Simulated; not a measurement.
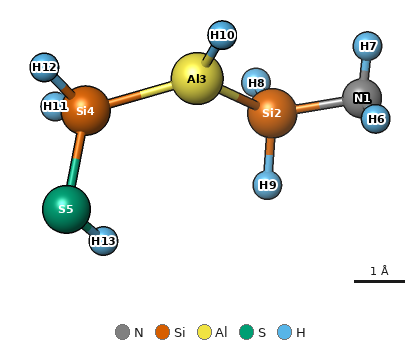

The starting structure (ball-and-stick view, seen at a tilt; atoms are numbered from 1 in the order of the input). Sticks mark near contacts.

Nudged elastic band of AlSi₂NH₈S

- system: AlSi₂NH₈S, SMILES N[SiH2][AlH][SiH2]S
- method: RKS BLYP/STO-3G

One setting was made poor on purpose. It belongs to a series of runs on one base structure; here: band between the two ends. Figures and captions count atoms from 1; the log counts them from 0 in places.

Log:
```
Engine: dft, aarch64-unknown-linux-gnu
Functional definition: BLYP
  parameter beta = 0.0042
  parameter a = 0.04918
  parameter b = 0.132
  parameter c = 0.2533
  parameter d = 0.349
  exchange = b88_x(beta = beta)
  correlation = lyp_c(a = a, b = b, c = c, d = d)
630 factors; integrals over basis functions are off by at most 1.2e-5 eV
mean field evaluation 1: about -34397.1098 eV, gradient 3.5e1 eV
mean field evaluation 2: about -34333.9878 eV, gradient 1.1e2 eV
mean field evaluation 4: about -34401.2098 eV, gradient 6.2e0 eV
mean field evaluation 8: about -34401.3275 eV, gradient 1.1e-1 eV
mean field -34401.32758528 eV, -1264.2254707016 hartree, gradient 7.5e-5 eV, S^2 0.000000; 0 other end points of the search recorded, 0 dependent functions left out
the calculation of the forces begins
reference -34401.32790616 eV, -1264.2254824938 hartree; 36, 36 occupied and 13, 13 virtual orbitals, 630 factors
631 factors; integrals over basis functions are off by at most 1.8e-5 eV
mean field evaluation 16: about -34397.0929 eV, gradient 3.5e1 eV
mean field -34401.29991131 eV, -1264.2244537021 hartree, gradient 5.6e-5 eV, S^2 0.000000; 0 other end points of the search recorded, 0 dependent functions left out
[... from here on the field's lines of each further geometry are left out, up to the last ...]
NEB iter   1: max|band force component| = 8.438e-1 eV/Å  barrier→ = 0.1807 eV  barrier← = 0.1530 eV  Δτ_max = 0.2000 Å  (212 SCF iters)
NEB iter   2: max|band force component| = 5.230e-1 eV/Å  barrier→ = 0.1321 eV  barrier← = 0.1044 eV  Δτ_max = 0.1348 Å  (170 SCF iters)
NEB iter   3: max|band force component| = 1.864e-1 eV/Å  barrier→ = 0.0577 eV  barrier← = 0.0301 eV  CI = image 5  Δτ_max = 0.0614 Å  (175 SCF iters)
NEB iter   4: max|band force component| = 8.046e-2 eV/Å  barrier→ = 0.0523 eV  barrier← = 0.0246 eV  CI = image 5  Δτ_max = 0.1605 Å  (162 SCF iters)
NEB iter   5: max|band force component| = 7.278e-2 eV/Å  barrier→ = 0.0446 eV  barrier← = 0.0169 eV  CI = image 5  Δτ_max = 0.1238 Å  (158 SCF iters)
NEB iter   6: max|band force component| = 4.632e-2 eV/Å  barrier→ = 0.0418 eV  barrier← = 0.0141 eV  CI = image 5  Δτ_max = 0.0476 Å  (170 SCF iters)
NEB iter   7: max|band force component| = 6.080e-1 eV/Å  barrier→ = 0.0399 eV  barrier← = 0.0122 eV  CI = image 5  Δτ_max = 0.0742 Å  (25 SCF iters)
NEB iter   8: max|band force component| = 5.159e-2 eV/Å  barrier→ = 0.0391 eV  barrier← = 0.0115 eV  CI = image 5  Δτ_max = 0.0544 Å  (170 SCF iters)
NEB iter   9: max|band force component| = 5.243e-2 eV/Å  barrier→ = 0.0388 eV  barrier← = 0.0111 eV  CI = image 5  Δτ_max = 0.0216 Å  (161 SCF iters)
the calculation of the forces begins
reference -34401.29775983 eV, -1264.2243746366 hartree; 36, 36 occupied and 13, 13 virtual orbitals, 632 factors
631 factors; integrals over basis functions are off by at most 1.8e-5 eV
mean field evaluation 640: about -34401.2891 eV, gradient 9.0e-5 eV
mean field -34401.28914427 eV, -1264.2240580207 hartree, gradient 1.4e-5 eV, S^2 0.000000; 1 other end points of the search recorded, 0 dependent functions left out
the calculation of the forces begins
reference -34401.28945690 eV, -1264.2240695096 hartree; 36, 36 occupied and 13, 13 virtual orbitals, 631 factors
NEB iter  10: max|band force component| = 2.408e-2 eV/Å  barrier→ = 0.0384 eV  barrier← = 0.0108 eV  CI = image 5  Δτ_max = 0.0000 Å  (316 SCF iters)
```

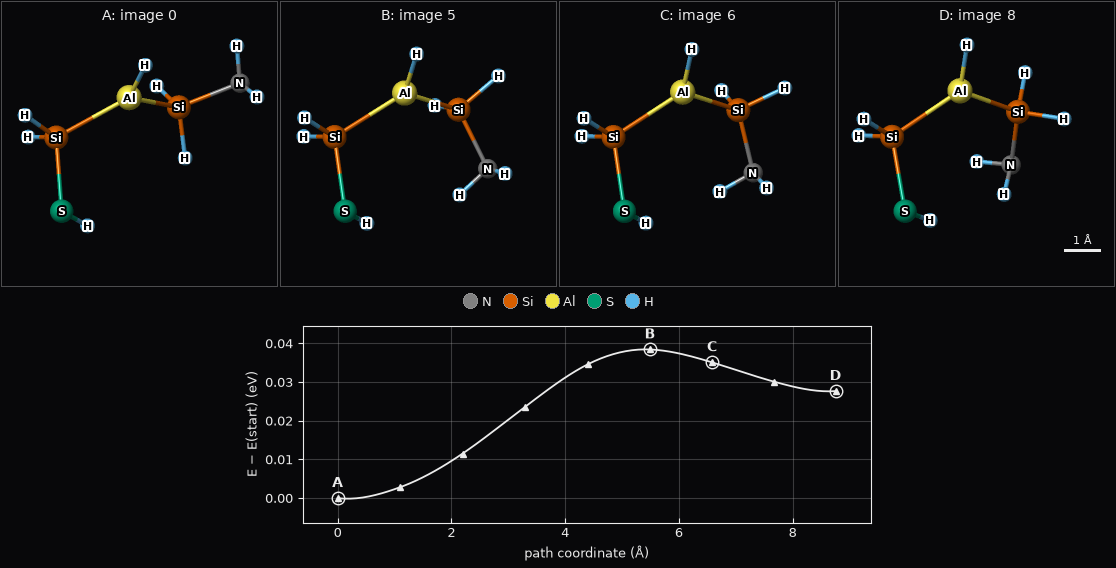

Images of the last band (counted from 0; ball-and-stick, seen at a tilt) above the energy along the path; the line is a cubic interpolation that uses the forces. The highest image is number 5, 0.038 eV above the start and 0.011 eV above the end (the climbing image); the end lies 0.028 eV above the start. The path is 8.76 Å long. The band converged in 10 iterations.

```
Total energy: -34401.28945690 eV, -1264.2240695096 hartree
Atom 0 at    -0.388670     2.562583     0.304537 Å, force     0.009690    -0.006731     0.009432 eV/Å
Atom 1 at    -1.520530     1.170443    -0.098672 Å, force    -0.007801    -0.004720     0.006737 eV/Å
Atom 2 at    -0.902167    -1.013252     0.461274 Å, force     0.003073     0.012261    -0.015128 eV/Å
Atom 3 at     1.011195    -2.030248    -0.396293 Å, force     0.003487    -0.010373     0.018694 eV/Å
Atom 4 at     2.890373    -1.148612     0.241680 Å, force    -0.011782    -0.005422    -0.013935 eV/Å
Atom 5 at     0.578863     2.289309    -0.076581 Å, force    -0.005088     0.000242    -0.003184 eV/Å
Atom 6 at    -0.200112     2.501081     1.361205 Å, force    -0.004773     0.002276    -0.005327 eV/Å
Atom 7 at    -2.786245     1.559158     0.519876 Å, force     0.002057     0.005235    -0.002824 eV/Å
Atom 8 at    -1.724716     1.294647    -1.541808 Å, force    -0.000447     0.003324     0.000770 eV/Å
Atom 9 at    -1.726617    -1.778189     1.483947 Å, force     0.004553    -0.002167     0.000455 eV/Å
Atom 10 at     1.005097    -2.062525    -1.862458 Å, force     0.002396    -0.002434    -0.001829 eV/Å
Atom 11 at     1.138457    -3.428520     0.004542 Å, force     0.002280    -0.001068    -0.000137 eV/Å
Atom 12 at     2.645572     0.049327    -0.386548 Å, force     0.002355     0.009576     0.006278 eV/Å
Dipole moment:    -0.122959    -0.272437     0.101421 e Å
this run last wrote the band of iteration 10 to [file]; this run last wrote the band within `neb.f_tol` of iteration 6 to [file]
```

The last band as extended XYZ (Å, eV, eV/Å):
```
13
Properties=species:S:1:pos:R:3:forces:R:3 image=0 energy=-34401.32758
N    -1.0822    2.7399    1.3833    0.0078  -0.0080   0.0061
Si   -0.8963    1.3982    0.1438   -0.0055   0.0049   0.0021
Al    0.0441   -0.6553    0.7367    0.0043  -0.0024   0.0105
Si    0.6391   -2.2716   -0.8343    0.0021   0.0006  -0.0048
S     2.5368   -1.9313   -1.8299   -0.0061   0.0111  -0.0028
H    -0.1088    2.8849    1.8158   -0.0128  -0.0029  -0.0053
H    -1.5965    2.3039    2.2205    0.0060   0.0039  -0.0074
H    -2.2504    1.2065   -0.3761    0.0057   0.0011   0.0017
H    -0.1436    2.0224   -0.9440   -0.0020   0.0003   0.0016
H     0.3309   -0.9412    2.2027   -0.0018   0.0014  -0.0121
H    -0.3885   -2.4499   -1.8651   -0.0007   0.0003   0.0027
H     0.8002   -3.5965   -0.2411   -0.0006   0.0016   0.0002
H     2.1357   -0.7449   -2.3976    0.0036  -0.0119   0.0076
13
Properties=species:S:1:pos:R:3:forces:R:3 image=1 energy=-34401.32476
N    -0.9643    2.7657    1.2368   -0.0017   0.0045   0.0002
Si   -1.0639    1.3313    0.0947    0.0006   0.0015   0.0003
Al   -0.1711   -0.7335    0.7206   -0.0021  -0.0022  -0.0035
Si    0.7128   -2.2509   -0.8114    0.0010  -0.0011  -0.0023
S     2.7347   -1.8041   -1.4602    0.0024  -0.0014  -0.0014
H     0.0774    2.8908    1.4700    0.0003   0.0003   0.0023
H    -1.3299    2.4204    2.1865   -0.0023  -0.0023   0.0009
H    -2.4951    1.1942   -0.1775    0.0003  -0.0028  -0.0014
H    -0.4734    1.8287   -1.1465    0.0024  -0.0003   0.0007
H    -0.0925   -1.0796    2.1988    0.0035   0.0027   0.0001
H    -0.1254   -2.3970   -2.0056   -0.0026   0.0007   0.0022
H     0.8214   -3.6024   -0.2686   -0.0017   0.0007   0.0016
H     2.3898   -0.5984   -2.0230   -0.0002  -0.0003   0.0003
13
Properties=species:S:1:pos:R:3:forces:R:3 image=2 energy=-34401.31606
N    -0.8157    2.7530    1.0596   -0.0006  -0.0035  -0.0007
Si   -1.2174    1.2763    0.0410    0.0029   0.0081   0.0014
Al   -0.3876   -0.8109    0.6801   -0.0048  -0.0048  -0.0035
Si    0.7874   -2.2144   -0.7611    0.0056  -0.0023  -0.0065
S     2.8624   -1.6521   -1.0592    0.0036   0.0001  -0.0022
H     0.2573    2.7978    1.1101   -0.0016   0.0035   0.0039
H    -1.0417    2.4878    2.0765   -0.0041  -0.0001   0.0007
H    -2.6800    1.2537    0.0124   -0.0005  -0.0048  -0.0024
H    -0.8006    1.6585   -1.3064    0.0043   0.0005   0.0005
H    -0.5276   -1.2309    2.1342    0.0064   0.0035   0.0012
H     0.1561   -2.3295   -2.0795   -0.0055  -0.0001   0.0026
H     0.8761   -3.5877   -0.2724   -0.0052   0.0009   0.0046
H     2.5517   -0.4364   -1.6206   -0.0005  -0.0010   0.0003
13
Properties=species:S:1:pos:R:3:forces:R:3 image=3 energy=-34401.30396
N    -0.6520    2.7057    0.8463    0.0009  -0.0151   0.0010
Si   -1.3478    1.2332   -0.0108    0.0057   0.0142  -0.0019
Al   -0.5921   -0.8844    0.6219   -0.0068  -0.0070  -0.0024
Si    0.8606   -2.1607   -0.6772    0.0102  -0.0039  -0.0085
S     2.9233   -1.4849   -0.6381    0.0019   0.0025  -0.0024
H     0.4159    2.6368    0.7395   -0.0032   0.0066   0.0040
H    -0.7493    2.5139    1.8999   -0.0044   0.0038  -0.0013
H    -2.7911    1.3598    0.1880   -0.0008  -0.0070  -0.0014
H    -1.1140    1.5133   -1.4258    0.0044   0.0034  -0.0003
H    -0.9627   -1.4033    2.0016    0.0074   0.0031   0.0043
H     0.4411   -2.2440   -2.0796   -0.0064  -0.0012   0.0015
H     0.9527   -3.5495   -0.2354   -0.0085   0.0009   0.0060
H     2.6359   -0.2709   -1.2156   -0.0005  -0.0004   0.0013
13
Properties=species:S:1:pos:R:3:forces:R:3 image=4 energy=-34401.29300
N    -0.5031    2.6394    0.5903   -0.0023  -0.0235   0.0025
Si   -1.4506    1.1999   -0.0576    0.0052   0.0181  -0.0009
Al   -0.7687   -0.9512    0.5498   -0.0013  -0.0059  -0.0071
Si    0.9375   -2.0943   -0.5512    0.0036  -0.0077  -0.0071
S     2.9344   -1.3169   -0.2035    0.0030   0.0043  -0.0010
H     0.5285    2.4545    0.3487   -0.0022   0.0067   0.0026
H    -0.4713    2.5203    1.6586   -0.0008   0.0061  -0.0027
H    -2.8258    1.4737    0.3551   -0.0022  -0.0061  -0.0006
H    -1.4223    1.3899   -1.5068    0.0038   0.0039  -0.0001
H    -1.3805   -1.5959    1.7828    0.0048   0.0043   0.0060
H     0.7254   -2.1510   -2.0011   -0.0036  -0.0020   0.0019
H     1.0431   -3.4910   -0.1382   -0.0052   0.0011   0.0036
H     2.6740   -0.1122   -0.8123   -0.0027   0.0006   0.0030
13
Properties=species:S:1:pos:R:3:forces:R:3 image=5 energy=-34401.28914
N    -0.3887    2.5626    0.3045    0.0097  -0.0067   0.0094
Si   -1.5205    1.1704   -0.0987   -0.0078  -0.0047   0.0067
Al   -0.9022   -1.0133    0.4613    0.0031   0.0123  -0.0151
Si    1.0112   -2.0302   -0.3963    0.0035  -0.0104   0.0187
S     2.8904   -1.1486    0.2417   -0.0118  -0.0054  -0.0139
H     0.5789    2.2893   -0.0766   -0.0051   0.0002  -0.0032
H    -0.2001    2.5011    1.3612   -0.0048   0.0023  -0.0053
H    -2.7862    1.5592    0.5199    0.0021   0.0052  -0.0028
H    -1.7247    1.2946   -1.5418   -0.0004   0.0033   0.0008
H    -1.7266   -1.7782    1.4839    0.0046  -0.0022   0.0005
H     1.0051   -2.0625   -1.8625    0.0024  -0.0024  -0.0018
H     1.1385   -3.4285    0.0045    0.0023  -0.0011  -0.0001
H     2.6456    0.0493   -0.3865    0.0024   0.0096   0.0063
13
Properties=species:S:1:pos:R:3:forces:R:3 image=6 energy=-34401.29246
N    -0.3361    2.5021   -0.0125   -0.0106  -0.0088   0.0117
Si   -1.5736    1.1493   -0.1311    0.0132   0.0194  -0.0059
Al   -0.9750   -1.0554    0.3602   -0.0090  -0.0085  -0.0181
Si    1.0886   -1.9743   -0.2154    0.0197  -0.0066   0.0051
S     2.8302   -1.0354    0.6763   -0.0002   0.0076  -0.0014
H     0.5463    2.1584   -0.5206    0.0004  -0.0054  -0.0073
H     0.0145    2.4954    1.0034    0.0085   0.0058  -0.0024
H    -2.6810    1.6205    0.6978   -0.0014  -0.0112   0.0045
H    -2.0497    1.2266   -1.5130    0.0005   0.0025   0.0010
H    -1.9646   -1.9353    1.1068    0.0016   0.0013   0.0062
H     1.2832   -1.9837   -1.6695   -0.0081  -0.0023  -0.0019
H     1.2205   -3.3731    0.1822   -0.0098   0.0021   0.0026
H     2.6172    0.1699    0.0501   -0.0049   0.0041   0.0059
13
Properties=species:S:1:pos:R:3:forces:R:3 image=7 energy=-34401.29745
N    -0.3258    2.4519   -0.3149   -0.0077   0.0064   0.0019
Si   -1.5934    1.1338   -0.1702    0.0069   0.0054  -0.0022
Al   -1.0012   -1.0870    0.2501   -0.0040  -0.0030  -0.0101
Si    1.1520   -1.9333   -0.0338    0.0088  -0.0024   0.0032
S     2.7214   -0.9575    1.1027   -0.0004   0.0035   0.0011
H     0.4145    2.0939   -1.0058    0.0010  -0.0056  -0.0044
H     0.2379    2.4319    0.5990    0.0072  -0.0011   0.0022
H    -2.5078    1.6398    0.8522   -0.0009  -0.0050   0.0032
H    -2.3271    1.2104   -1.4341   -0.0005   0.0001   0.0011
H    -2.0813   -2.0369    0.7428    0.0004   0.0000   0.0030
H     1.5432   -1.9156   -1.4481   -0.0035  -0.0013  -0.0019
H     1.2710   -3.3338    0.3613   -0.0044   0.0005   0.0007
H     2.5170    0.2676    0.5134   -0.0029   0.0026   0.0022
13
Properties=species:S:1:pos:R:3:forces:R:3 image=8 energy=-34401.29991
N    -0.3011    2.3008   -0.8778    0.0010   0.0070  -0.0016
Si   -1.0548    1.5236    0.6028    0.0007  -0.0034   0.0010
Al   -0.7340   -0.7394    1.0866   -0.0005   0.0004  -0.0002
Si    0.6353   -2.1422   -0.1730   -0.0012  -0.0021  -0.0002
S     2.6789   -1.4691   -0.4482   -0.0035   0.0130  -0.0065
H    -0.6009    1.7059   -1.7205    0.0004  -0.0023   0.0006
H     0.7476    2.0703   -0.8436   -0.0013  -0.0023   0.0005
H    -0.5802    2.3483    1.7139   -0.0009   0.0001   0.0007
H    -2.4810    1.8180    0.4679    0.0004   0.0007  -0.0008
H    -1.4441   -1.3251    2.2966    0.0001   0.0000   0.0005
H     0.0542   -2.3893   -1.4984    0.0010   0.0005   0.0005
H     0.7915   -3.4718    0.4092   -0.0002   0.0003   0.0008
H     2.3090   -0.2649   -1.0007    0.0039  -0.0119   0.0048
```

The run was set up as follows.

Input:
```yaml
crystal:
  periodic: [false, false, false]
  atoms:
    - { symbol: "N", position_ang: [-1.08225, 2.739865, 1.383263] }
    - { symbol: Si, position_ang: [-0.896285, 1.398212, 0.143763] }
    - { symbol: Al, position_ang: [0.044075, -0.655279, 0.736687] }
    - { symbol: Si, position_ang: [0.639147, -2.271583, -0.834286] }
    - { symbol: S, position_ang: [2.53678, -1.931314, -1.829916] }
    - { symbol: H, position_ang: [-0.108796, 2.884914, 1.81579] }
    - { symbol: H, position_ang: [-1.596523, 2.303946, 2.220517] }
    - { symbol: H, position_ang: [-2.250426, 1.206525, -0.376143] }
    - { symbol: H, position_ang: [-0.143587, 2.022382, -0.943953] }
    - { symbol: H, position_ang: [0.330934, -0.941179, 2.20275] }
    - { symbol: H, position_ang: [-0.388462, -2.449917, -1.865139] }
    - { symbol: H, position_ang: [0.800215, -3.596513, -0.241075] }
    - { symbol: H, position_ang: [2.135678, -0.744857, -2.397558] }
basis:
  gaussian: { orbitals: STO-3G }
hamiltonian:
  xc: blyp
neb:
  order_check: false
  images: 7
  f_tol: 0.05
  max_iterations: 60
  initial_path: idpp
  spring: 50.0
  final_atoms:
    - { symbol: "N", position_ang: [-0.4809194, 2.42759851, -0.17585454] }
    - { symbol: Si, position_ang: [-0.93528436, 1.256401, 1.160634] }
    - { symbol: Al, position_ang: [-0.50986755, -1.0328697, 0.9701675] }
    - { symbol: Si, position_ang: [0.60918724, -1.98695284, -0.83725756] }
    - { symbol: S, position_ang: [2.55850644, -1.14996516, -1.28973965] }
    - { symbol: H, position_ang: [-0.92910005, 2.05123519, -1.07657026] }
    - { symbol: H, position_ang: [0.55738758, 2.25649567, -0.39220364] }
    - { symbol: H, position_ang: [-0.26669387, 1.79604669, 2.3445211] }
    - { symbol: H, position_ang: [-2.36378836, 1.49322032, 1.36612647] }
    - { symbol: H, position_ang: [-0.97412578, -1.9476798, 2.09226911] }
    - { symbol: H, position_ang: [-0.20921226, -1.92052914, -2.05422846] }
    - { symbol: H, position_ang: [0.88355845, -3.40987668, -0.66075661] }
    - { symbol: H, position_ang: [2.08085194, 0.13207796, -1.43240745] }
```

Launch command:
```bash
dft run input.yaml --threads 1 --pin off --max-ram 2048MiB --backend cpu --events-out ev --progress --plain --runs-dir out
```

Results in brief:

```json
{"quantity": "outcome", "value": "converged"}
{"quantity": "highest image above the start", "value": "0.038 eV"}
{"quantity": "highest image above the end", "value": "0.011 eV"}
{"quantity": "hardware", "value": "1 thread of Arm Neoverse V2, 24 GiB of memory available, shared host"}
{"quantity": "wall time", "value": "2.9 min"}
{"quantity": "peak memory", "value": "0.1 GiB"}
```

Notes:

A deliberately poor setting: spring. Whether the highest image is a saddle point, and of what order, was not checked.
